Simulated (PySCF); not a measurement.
**C4H4BrOPS (SMILES COc1scpc1Br): density, localisation and related maps**

Input

```
{"job": {"kind": "uv", "xc": "PBE0", "basis": "def2-SVPD", "nstates": 8, "ntriplets": 3}, "charge": 0, "multiplicity": 1}
C     -1.766332    -0.629986     1.095539
O     -1.056321     0.525516     0.718035
C      0.052899     0.362143    -0.011619
S      0.623099    -1.204965    -0.494707
C      1.996141    -0.607225    -1.338369
P      2.273338     1.068662    -1.394688
C      0.822714     1.407308    -0.431964
Br     0.310716     3.180539     0.028677
H     -2.619514    -0.281290     1.673297
H     -1.145312    -1.288873     1.710879
H     -2.113107    -1.183355     0.216793
H      2.622876    -1.349159    -1.797899
```

Run with:

```sh
OMP_NUM_THREADS=1 python probes_run.py task.json out
```

Geometry: GFN2-xTB.

Method: PBE0/def2-SVPD, SCF density, gas phase in PySCF 2.14.0.

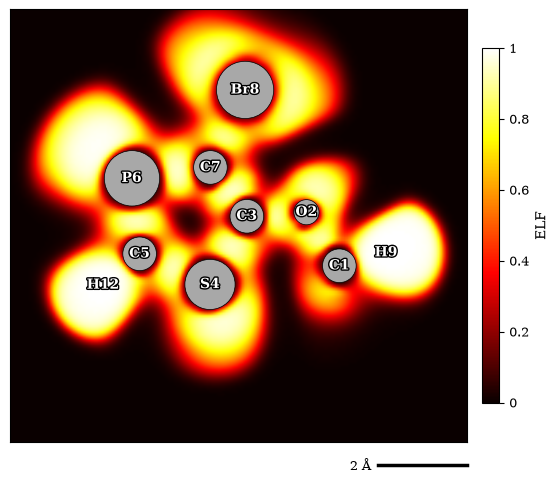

Figure 1. Electron localisation function on the plane of atoms S4, C5 and P6. Grey discs cover the atomic cores.

Question: What does the map show?

Answer:
- Atoms in the plane: C, O, S, P, Br and H.
- C–O (1.34 Å): the ELF peaks at about 0.90 between the atoms; a polar covalent bond.
- C–C (1.36 Å): the ELF peaks at about 0.95 between the atoms; a covalent bond.
- C–P (1.70 Å): the ELF peaks at about 0.90 between the atoms: localised, covalent bonding.
- C–S (1.72 Å): the ELF peaks at about 0.90 between the atoms, as expected for a covalent bond.
- C–Br (1.90 Å): the ELF peaks at about 0.90 between the atoms, as expected for localised, covalent bonding.
- The ELF also peaks beside S4, O2, P6 and Br8, away from the bonds: lone-pair regions.

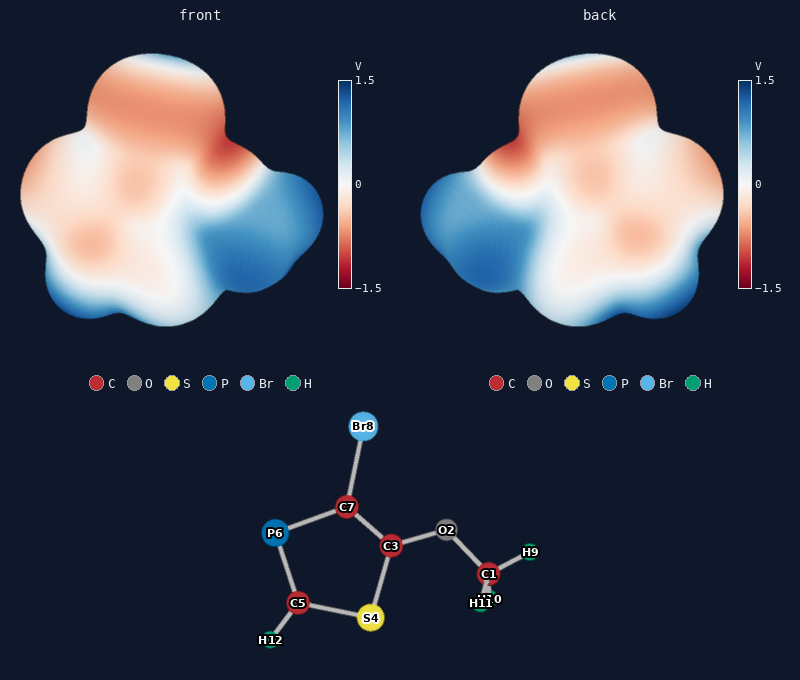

Figure 2. The electrostatic potential painted on the density surface at 0.002 e/bohr³, seen from the front and from behind; red is negative and blue positive. The bare structure is drawn below in the same view.

Question: Which sites attract a positive test charge, and which a negative one?

Answer: A positive charge is drawn to the negative regions and a negative charge to the positive ones. The most negative region (about −1.0 V, or −23 kcal/mol for a unit charge) lies over O2 and Br8, the most positive (about +1.3 V, or +30 kcal/mol for a unit charge) over C1 and H12. Br8 shows a σ-hole: about +0.7 V, or +16 kcal/mol for a unit charge at the tip opposite its bond, against about −0.7 V, or −16 kcal/mol for a unit charge on its flanks.

The TDDFT PBE0/def2-SVPD run behind this (12 atoms in its input) needed 2.2 min on one thread (processor not recorded).
